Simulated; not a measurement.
The compound is Te2Mo (1T sheet).

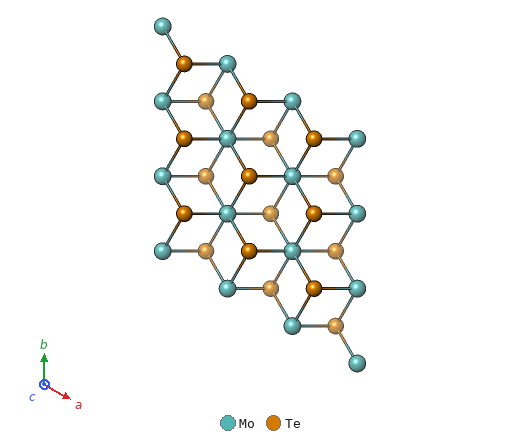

The structure (molybdenum teal, tellurium orange). 3×3×1 cells are drawn. Some periodic images of atoms are drawn too.

The cell holds 3 atoms: 1 Mo and 2 Te. Cell: a = 3.425 Å, b = 3.425 Å, c = 30.489 Å, α = 90.0°, β = 90.0°, γ = 120.0°. Vacuum lies along c.

```xyz
3
Lattice="0.0000 2.4215 2.4215 2.4215 -2.4215 0.0000 17.6026 17.6026 -17.6026" Properties=species:S:1:pos:R:3
Mo    5.5842    5.5842   -5.5842
Te    8.2770    5.8554   -5.8554
Te    5.3130    5.3130   -2.8915
```

The structure was relaxed with PBEsol. The structure was generated from a model, not taken from a measurement. The runs that relaxed it are not among those shown. The program's search for lower electronic states was switched off, so nothing shows that the state found is the lowest. Spin-orbit coupling is left out unless a run names it. PAW set soft_2, made with PBE.

A constrained-RPA run (non-magnetic PBEsol; Mo t2g + anion p, bands v7 to c2, 6×6×1 mesh, medium accuracy) builds 9 functions on bands 8.3 eV wide, with 14.0 electrons in the window. The bare on-site interaction is 12.5 eV and the bare J 0.48 eV.

What U and J survive the screening?

On the Mo t2g shell, U = 3.44 eV (28 % of the bare value), U′ = 2.72 eV, J = 0.34 eV.

The parent state is non-magnetic and the interaction static (zero frequency); U depends on the window and the orbitals, so it belongs to this model alone. A window that holds the anion p bands defines a model with explicit ligands; its U belongs to that model and is not the U of DFT+U.

The run (SCF and constrained RPA, PBEsol, Te2Mo, 3 atoms, k-mesh 12×12×1, cutoff 420 eV, screening k-mesh 6×6×1) took 7.4 min on 4 threads of Arm Neoverse V1, shared host.

[Paths, hosts, dates, memory and timing lines, banners, echoed tables and standing remarks are left out of the program output.]

[Logs are printed without paths, hosts, clocks, repeated set-up lines and the standing remarks that a program may print on its own settings, such as how far it seeks lower states.]

[Runs of the session that timed out or met a known fault of the program may be left out.]

[Hosts, paths, dates, database ids (printed as entryN), source tags and the programs' standing remarks are cut or masked in the printed files.]
